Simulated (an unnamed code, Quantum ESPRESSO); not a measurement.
# Evanescent states of TiO2, fluorite type, lattice constant set to 4.588 Å, part 2 of 3

Wanted: the complex band structure of TiO2, fluorite type, lattice constant set to 4.588 Å, as for a tunnel barrier.

Quantum ESPRESSO 7.5; plane-wave DFT, PBE, GBRV ultrasoft pseudopotentials; cross-check by the unnamed code with PAW datasets.

So far. Step 2 (Self-consistent run): The run needed 14 iterations to bring the estimated error under 1e-09 Ry.

The structure was built from a prototype and need not be the compound's stable phase.

## (3) Complex bands with pwcond.x

Level of this step: complex band structure by pwcond; plane-wave DFT, PBE, GBRV ultrasoft pseudopotentials (Quantum ESPRESSO).

ikind = 0 solves one period of the crystal for all kz, real and complex, at each energy and k across. ewind and epsproj trim the two-dimensional plane-wave basis; nz1 sets the subslabs.

cbs.in

```
&inputcond
  outdir = './out'
  prefixl = 'scf'
  band_file = 'cbs'
  ikind = 0
  ewind = 4.0
  epsproj = 1e-05
  nz1 = 7
  energy0 = 6.9
  denergy = -0.23
/
4
  0.00000000 0.00000000 1.00000000
  0.50000000 0.00000000 1.00000000
  0.50000000 0.50000000 1.00000000
  0.25000000 0.00000000 1.00000000
40
```

On the command line:

```sh
OMP_NUM_THREADS=1 mpirun -n 2 pwcond.x -in cbs.in > cbs.out
```

Log:

```text
[banner, memory and clock lines left out]
Program PWCOND v.7.5 starts

          URL

     ./out/scf.save/

     IMPORTANT: XC functional enforced from input :
     Exchange-correlation= PBE
                           (   1   4   3   4   0   0   0)
     Any further DFT definition will be discarded
     Please, verify this is what you really want

     Check: negative core charge=   -0.000008

     negative rho (up, down):  2.403E-03 0.000E+00
     Reading collected, re-writing distributed wavefunctions

===== INPUT FILE containing the left lead =====

     GEOMETRY:

     lattice parameter (alat)  =       6.1307  a.u.
     the volume                =     325.8643 (a.u.)^3
     the cross section         =      37.5850 (a.u.)^2
     l of the unit cell        =       1.4142 (alat)
     number of atoms/cell      =            6
     number of atomic types    =            2

     crystal axes: (cart. coord. in units of alat)
               a(1) = (  1.0000  0.0000  0.0000 )
               a(2) = (  0.0000  1.0000  0.0000 )
               a(3) = (  0.0000  0.0000  1.4142 )

   Cartesian axes

     site n.     atom                  positions (alat units)
          1        Ti     tau(  1)=(  0.0000  0.0000  1.4142  )
          2        O      tau(  2)=(  0.5000  0.0000  0.3536  )
          3        O      tau(  3)=(  0.0000  0.5000  0.3536  )
          4        Ti     tau(  4)=(  0.5000  0.5000  0.7071  )
          5        O      tau(  5)=(  0.5000  0.0000  1.0607  )
          6        O      tau(  6)=(  0.0000  0.5000  1.0607  )

     nr1s                      =           25
     nr2s                      =           25
     nr3s                      =           36
     nr1sx                     =           25
     nr2sx                     =           25
     nr3sx                     =           36
     nr1                       =           27
     nr2                       =           27
     nr3                       =           40
     nr1x                      =           27
     nr2x                      =           27
     nr3x                      =           40

 _______________________________
  Radii of nonlocal spheres:

     type       ibeta     ang. mom.          radius (alat units)
       Ti         1         0                    0.2983
       Ti         2         0                    0.2983
       Ti         3         1                    0.2983
       Ti         4         1                    0.2983
       Ti         5         2                    0.2983
       Ti         6         2                    0.2983
       O          1         0                    0.2044
       O          2         0                    0.2044
       O          3         1                    0.2044
       O          4         1                    0.2044
       O          5         2                    0.2044
----- General information -----

----- Complex band structure calculation -----

     nrx                       =           25
     nry                       =           25
     nz1                       =            7

     energy0               =         6.9E+00
     denergy               =        -2.3E-01
     nenergy               =         40
     ecut2d                =         4.0E+01
     ewind                 =         4.0E+00
     epsproj               =         1.0E-05

     number of k_|| points=    4
                       cryst. coord.
        k(    1) = (   0.0000000   0.0000000), wk =   0.2500000
        k(    2) = (   0.5000000   0.0000000), wk =   0.2500000
        k(    3) = (   0.5000000   0.5000000), wk =   0.2500000
        k(    4) = (   0.2500000   0.0000000), wk =   0.2500000
----- Information about left lead -----

     nocros                   =           18
     noins                    =           70
     norb                     =          106
     norbf                    =          106
     nrz                      =           36

      iorb      type   ibeta   ang. mom.   m       position (alat)
        1        1       1        0        1   taunew(   1)=(  0.0000  0.0000  0.0000)
        2        1       2        0        1   taunew(   2)=(  0.0000  0.0000  0.0000)
        3        1       3        1        1   taunew(   3)=(  0.0000  0.0000  0.0000)
        4        1       3        1        2   taunew(   4)=(  0.0000  0.0000  0.0000)
        5        1       3        1        3   taunew(   5)=(  0.0000  0.0000  0.0000)
        6        1       4        1        1   taunew(   6)=(  0.0000  0.0000  0.0000)
        7        1       4        1        2   taunew(   7)=(  0.0000  0.0000  0.0000)
        8        1       4        1        3   taunew(   8)=(  0.0000  0.0000  0.0000)
        9        1       5        2        1   taunew(   9)=(  0.0000  0.0000  0.0000)
       10        1       5        2        2   taunew(  10)=(  0.0000  0.0000  0.0000)
       11        1       5        2        3   taunew(  11)=(  0.0000  0.0000  0.0000)
       12        1       5        2        4   taunew(  12)=(  0.0000  0.0000  0.0000)
       13        1       5        2        5   taunew(  13)=(  0.0000  0.0000  0.0000)
       14        1       6        2        1   taunew(  14)=(  0.0000  0.0000  0.0000)
       15        1       6        2        2   taunew(  15)=(  0.0000  0.0000  0.0000)
       16        1       6        2        3   taunew(  16)=(  0.0000  0.0000  0.0000)
       17        1       6        2        4   taunew(  17)=(  0.0000  0.0000  0.0000)
       18        1       6        2        5   taunew(  18)=(  0.0000  0.0000  0.0000)
       19        2       1        0        1   taunew(  19)=(  0.5000  0.0000  0.3536)
       20        2       2        0        1   taunew(  20)=(  0.5000  0.0000  0.3536)
       21        2       3        1        1   taunew(  21)=(  0.5000  0.0000  0.3536)
       22        2       3        1        2   taunew(  22)=(  0.5000  0.0000  0.3536)
       23        2       3        1        3   taunew(  23)=(  0.5000  0.0000  0.3536)
       24        2       4        1        1   taunew(  24)=(  0.5000  0.0000  0.3536)
       25        2       4        1        2   taunew(  25)=(  0.5000  0.0000  0.3536)
       26        2       4        1        3   taunew(  26)=(  0.5000  0.0000  0.3536)
       27        2       5        2        1   taunew(  27)=(  0.5000  0.0000  0.3536)
       28        2       5        2        2   taunew(  28)=(  0.5000  0.0000  0.3536)
       29        2       5        2        3   taunew(  29)=(  0.5000  0.0000  0.3536)
       30        2       5        2        4   taunew(  30)=(  0.5000  0.0000  0.3536)
       31        2       5        2        5   taunew(  31)=(  0.5000  0.0000  0.3536)
       32        2       1        0        1   taunew(  32)=(  0.0000  0.5000  0.3536)
       33        2       2        0        1   taunew(  33)=(  0.0000  0.5000  0.3536)
       34        2       3        1        1   taunew(  34)=(  0.0000  0.5000  0.3536)
       35        2       3        1        2   taunew(  35)=(  0.0000  0.5000  0.3536)
       36        2       3        1        3   taunew(  36)=(  0.0000  0.5000  0.3536)
       37        2       4        1        1   taunew(  37)=(  0.0000  0.5000  0.3536)
       38        2       4        1        2   taunew(  38)=(  0.0000  0.5000  0.3536)
       39        2       4        1        3   taunew(  39)=(  0.0000  0.5000  0.3536)
       40        2       5        2        1   taunew(  40)=(  0.0000  0.5000  0.3536)
       41        2       5        2        2   taunew(  41)=(  0.0000  0.5000  0.3536)
       42        2       5        2        3   taunew(  42)=(  0.0000  0.5000  0.3536)
       43        2       5        2        4   taunew(  43)=(  0.0000  0.5000  0.3536)
       44        2       5        2        5   taunew(  44)=(  0.0000  0.5000  0.3536)
       45        1       1        0        1   taunew(  45)=(  0.5000  0.5000  0.7071)
       46        1       2        0        1   taunew(  46)=(  0.5000  0.5000  0.7071)
       47        1       3        1        1   taunew(  47)=(  0.5000  0.5000  0.7071)
       48        1       3        1        2   taunew(  48)=(  0.5000  0.5000  0.7071)
       49        1       3        1        3   taunew(  49)=(  0.5000  0.5000  0.7071)
       50        1       4        1        1   taunew(  50)=(  0.5000  0.5000  0.7071)
       51        1       4        1        2   taunew(  51)=(  0.5000  0.5000  0.7071)
       52        1       4        1        3   taunew(  52)=(  0.5000  0.5000  0.7071)
       53        1       5        2        1   taunew(  53)=(  0.5000  0.5000  0.7071)
       54        1       5        2        2   taunew(  54)=(  0.5000  0.5000  0.7071)
       55        1       5        2        3   taunew(  55)=(  0.5000  0.5000  0.7071)
       56        1       5        2        4   taunew(  56)=(  0.5000  0.5000  0.7071)
       57        1       5        2        5   taunew(  57)=(  0.5000  0.5000  0.7071)
       58        1       6        2        1   taunew(  58)=(  0.5000  0.5000  0.7071)
       59        1       6        2        2   taunew(  59)=(  0.5000  0.5000  0.7071)
       60        1       6        2        3   taunew(  60)=(  0.5000  0.5000  0.7071)
       61        1       6        2        4   taunew(  61)=(  0.5000  0.5000  0.7071)
       62        1       6        2        5   taunew(  62)=(  0.5000  0.5000  0.7071)
       63        2       1        0        1   taunew(  63)=(  0.5000  0.0000  1.0607)
       64        2       2        0        1   taunew(  64)=(  0.5000  0.0000  1.0607)
       65        2       3        1        1   taunew(  65)=(  0.5000  0.0000  1.0607)
       66        2       3        1        2   taunew(  66)=(  0.5000  0.0000  1.0607)
       67        2       3        1        3   taunew(  67)=(  0.5000  0.0000  1.0607)
       68        2       4        1        1   taunew(  68)=(  0.5000  0.0000  1.0607)
       69        2       4        1        2   taunew(  69)=(  0.5000  0.0000  1.0607)
       70        2       4        1        3   taunew(  70)=(  0.5000  0.0000  1.0607)
       71        2       5        2        1   taunew(  71)=(  0.5000  0.0000  1.0607)
       72        2       5        2        2   taunew(  72)=(  0.5000  0.0000  1.0607)
       73        2       5        2        3   taunew(  73)=(  0.5000  0.0000  1.0607)
       74        2       5        2        4   taunew(  74)=(  0.5000  0.0000  1.0607)
       75        2       5        2        5   taunew(  75)=(  0.5000  0.0000  1.0607)
       76        2       1        0        1   taunew(  76)=(  0.0000  0.5000  1.0607)
       77        2       2        0        1   taunew(  77)=(  0.0000  0.5000  1.0607)
       78        2       3        1        1   taunew(  78)=(  0.0000  0.5000  1.0607)
       79        2       3        1        2   taunew(  79)=(  0.0000  0.5000  1.0607)
       80        2       3        1        3   taunew(  80)=(  0.0000  0.5000  1.0607)
       81        2       4        1        1   taunew(  81)=(  0.0000  0.5000  1.0607)
       82        2       4        1        2   taunew(  82)=(  0.0000  0.5000  1.0607)
       83        2       4        1        3   taunew(  83)=(  0.0000  0.5000  1.0607)
       84        2       5        2        1   taunew(  84)=(  0.0000  0.5000  1.0607)
       85        2       5        2        2   taunew(  85)=(  0.0000  0.5000  1.0607)
       86        2       5        2        3   taunew(  86)=(  0.0000  0.5000  1.0607)
       87        2       5        2        4   taunew(  87)=(  0.0000  0.5000  1.0607)
       88        2       5        2        5   taunew(  88)=(  0.0000  0.5000  1.0607)
       89        1       1        0        1   taunew(  89)=(  0.0000  0.0000  1.4142)
       90        1       2        0        1   taunew(  90)=(  0.0000  0.0000  1.4142)
       91        1       3        1        1   taunew(  91)=(  0.0000  0.0000  1.4142)
       92        1       3        1        2   taunew(  92)=(  0.0000  0.0000  1.4142)
       93        1       3        1        3   taunew(  93)=(  0.0000  0.0000  1.4142)
       94        1       4        1        1   taunew(  94)=(  0.0000  0.0000  1.4142)
       95        1       4        1        2   taunew(  95)=(  0.0000  0.0000  1.4142)
       96        1       4        1        3   taunew(  96)=(  0.0000  0.0000  1.4142)
       97        1       5        2        1   taunew(  97)=(  0.0000  0.0000  1.4142)
       98        1       5        2        2   taunew(  98)=(  0.0000  0.0000  1.4142)
       99        1       5        2        3   taunew(  99)=(  0.0000  0.0000  1.4142)
      100        1       5        2        4   taunew( 100)=(  0.0000  0.0000  1.4142)
      101        1       5        2        5   taunew( 101)=(  0.0000  0.0000  1.4142)
      102        1       6        2        1   taunew( 102)=(  0.0000  0.0000  1.4142)
      103        1       6        2        2   taunew( 103)=(  0.0000  0.0000  1.4142)
      104        1       6        2        3   taunew( 104)=(  0.0000  0.0000  1.4142)
      105        1       6        2        4   taunew( 105)=(  0.0000  0.0000  1.4142)
      106        1       6        2        5   taunew( 106)=(  0.0000  0.0000  1.4142)
 ngper, shell number =          121          20
 ngper, n2d =          121         111
---  E-Ef =    6.9000000  k =    0.0000000   0.0000000
---  ie =          1  ik =          1
 Nchannels of the left tip =            0
 Right moving states:
   k1(2pi/a)   k2(2pi/a)   E-Ef (eV)
 Left moving states:
   k1(2pi/a)   k2(2pi/a)   E-Ef (eV)

---  E-Ef =    6.6700000  k =    0.0000000   0.0000000
---  ie =          2  ik =          1
 Nchannels of the left tip =            0
 Right moving states:
   k1(2pi/a)   k2(2pi/a)   E-Ef (eV)
 Left moving states:
   k1(2pi/a)   k2(2pi/a)   E-Ef (eV)
[... further energies and points left out ...]
---  E-Ef =   -1.8400000  k =    0.2500000   0.0000000
---  ie =         39  ik =          4
 Nchannels of the left tip =            2
 Right moving states:
   k1(2pi/a)   k2(2pi/a)   E-Ef (eV)
  -0.1936463   0.0000000  -1.8400000
  -0.2697922  -0.0000000  -1.8400000
 Left moving states:
   k1(2pi/a)   k2(2pi/a)   E-Ef (eV)
   0.1936462   0.0000000  -1.8400000
   0.2697921   0.0000000  -1.8400000

---  E-Ef =   -2.0700000  k =    0.2500000   0.0000000
---  ie =         40  ik =          4
 Nchannels of the left tip =            4
 Right moving states:
   k1(2pi/a)   k2(2pi/a)   E-Ef (eV)
  -0.2230900   0.0000000  -2.0700000
  -0.2987084  -0.0000000  -2.0700000
   0.4029211   0.0000000  -2.0700000
   0.4812345   0.0000000  -2.0700000
 Left moving states:
   k1(2pi/a)   k2(2pi/a)   E-Ef (eV)
   0.2230899   0.0000000  -2.0700000
   0.2987083   0.0000000  -2.0700000
  -0.4029211  -0.0000000  -2.0700000
  -0.4812344  -0.0000000  -2.0700000

Note: The following floating-point exceptions are signalling: IEEE_UNDERFLOW_FLAG IEEE_DENORMAL
Note: The following floating-point exceptions are signalling: IEEE_UNDERFLOW_FLAG IEEE_DENORMAL
```

Read from the output:

```
peak of the smallest κ at the zone centre : 0.167 Å⁻¹
energy of the peak at the zone centre     : 0.69 eV
peak of the smallest κ at (1/2, 0)        : 0.412 Å⁻¹
peak of the smallest κ at (1/2, 1/2)      : 0.519 Å⁻¹
peak of the smallest κ at (1/4, 0)        : 0.243 Å⁻¹
```

K across = (0, 0) in the cell's reciprocal vectors; values within 0.0025 1/Å of each other count once, columns are sorted by size at each energy, a dash where no further value was kept. Table of Im kz of the slowest decaying states by energy, zero at the highest filled level of the SCF mesh:

```tsv
energy (eV)	decay 1 (Å⁻¹)	decay 2 (Å⁻¹)	decay 3 (Å⁻¹)
-2.07	0.803	1.07	1.32
-1.38	0.603	1.01	1.25
-0.69	0.114	0.407	0.94
0.00	0.011	0.176	0.567
0.69	0.167	0.187	0.631
1.38	0.238	0.602	0.659
2.07	0.237	0.252	0.664
2.76	0.232	0.374	0.601
3.45	0.149	0.548	0.603
4.14	0.519	0.616	0.627
4.83	0.276	0.576	0.666
5.52	0.54	0.619	0.682
6.21	0.501	0.681	0.762
6.90	0.28	0.453	0.611
```

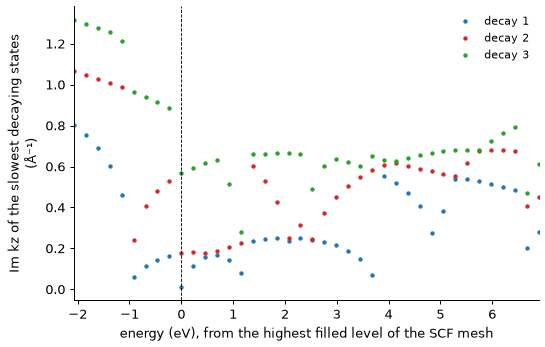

Im kz of the slowest decaying states, plotted against energy.

K across = (0, 0) in the cell's reciprocal vectors. Table of Re kz of states that move upwards by energy, zero at the highest filled level of the SCF mesh:

```tsv
energy (eV)	channel 1 (Å⁻¹)	channel 2 (Å⁻¹)	channel 3 (Å⁻¹)	channel 4 (Å⁻¹)
-2.07	-0.424	-0.259	0.269	0.269
-0.92	-0.256	-	-	-
0.00	-	-	-	-
0.92	-	-	-	-
2.07	-0.266	0.405	-	-
2.99	-	-	-	-
3.91	0.125	-	-	-
5.06	0.459	0.582	0.582	-
5.98	-0.560	-0.332	-0.332	-
```

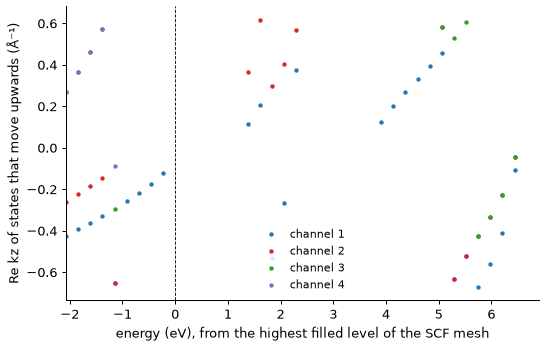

Re kz of states that move upwards against energy.

K across = (1/2, 0) in the cell's reciprocal vectors; values within 0.0025 1/Å of each other count once, columns are sorted by size at each energy, a dash where no further value was kept. The Im kz of the slowest decaying states by energy, zero at the highest filled level of the SCF mesh:

```tsv
energy (eV)	decay 1 (Å⁻¹)	decay 2 (Å⁻¹)	decay 3 (Å⁻¹)
-2.07	0.324	0.427	1.27
-1.38	0.397	0.542	1.18
-0.69	0.311	0.422	0.604
0.00	0.412	0.435	0.628
0.69	0.362	0.514	0.62
1.38	0.232	0.235	0.456
2.07	0.461	0.729	1.89
2.76	0.164	0.169	0.479
3.45	0.359	0.37	0.84
4.14	0.427	0.586	-
4.83	0.424	0.674	0.878
5.52	0.248	0.718	0.88
6.21	0.255	0.429	0.432
6.90	0.452	0.77	0.773
```

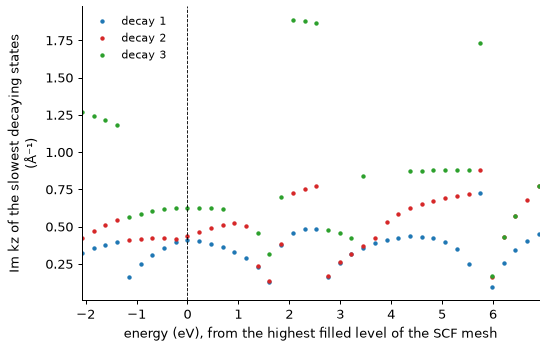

Im kz of the slowest decaying states against energy.

K across = (1/2, 1/2) in the cell's reciprocal vectors; values within 0.0025 1/Å of each other count once, columns are sorted by size at each energy, a dash where no further value was kept. The Im kz of the slowest decaying states by energy, zero at the highest filled level of the SCF mesh:

```tsv
energy (eV)	decay 1 (Å⁻¹)	decay 2 (Å⁻¹)	decay 3 (Å⁻¹)
-2.07	0.311	0.378	0.389
-1.38	0.52	0.582	-
-0.69	0.408	0.419	0.581
0.00	0.005	0.562	0.813
0.69	0.519	0.523	0.532
1.38	0.432	0.644	0.649
2.07	0.173	0.177	0.496
2.76	0.235	0.239	0.708
3.45	0.512	0.682	-
4.14	0.599	0.647	0.971
4.83	0.304	0.317	0.746
5.52	0.35	0.505	0.514
6.21	0.462	0.726	0.73
6.90	0.521	0.844	0.847
```

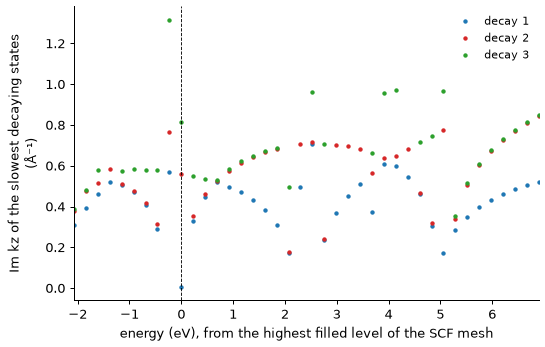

Im kz of the slowest decaying states, plotted against energy.

K across = (1/4, 0) in the cell's reciprocal vectors; values within 0.0025 1/Å of each other count once, columns are sorted by size at each energy, a dash where no further value was kept. Table of Im kz of the slowest decaying states by energy, zero at the highest filled level of the SCF mesh:

```tsv
energy (eV)	decay 1 (Å⁻¹)	decay 2 (Å⁻¹)	decay 3 (Å⁻¹)
-2.07	0.211	0.799	1.57
-1.38	0.349	0.585	0.86
-0.69	0.134	0.426	0.665
0.00	0.194	0.222	0.445
0.69	0.243	0.272	0.413
1.38	0.169	0.296	0.301
2.07	0.226	0.585	0.6
2.76	0.322	0.405	0.461
3.45	0.326	0.451	0.518
4.14	0.306	0.482	0.672
4.83	0.379	0.67	0.716
5.52	0.021	0.715	0.775
6.21	0.272	0.717	0.789
6.90	0.437	0.56	0.696
```

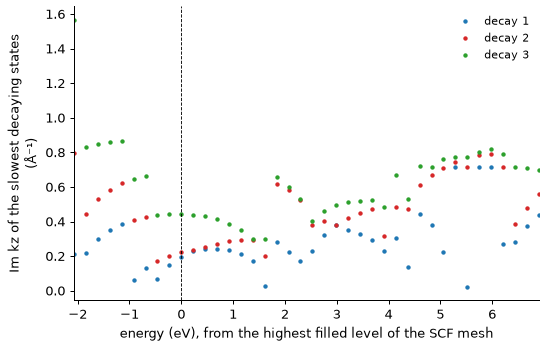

Im kz of the slowest decaying states against energy.

(Continued in part 3 of 3.)

[Logs are printed without paths, hosts, clocks, repeated set-up lines and the standing remarks that a program may print on its own settings, such as how far it seeks lower states.]

[Hosts, paths, dates, database ids (printed as entryN), source tags and the programs' standing remarks are cut or masked in the printed files.]

[Maps of the electrostatic potential energy from the unnamed code leave out the sawtooth potential of an applied field or a dipole correction, so their vacuum need not be flat; planar profiles and work functions include it.]
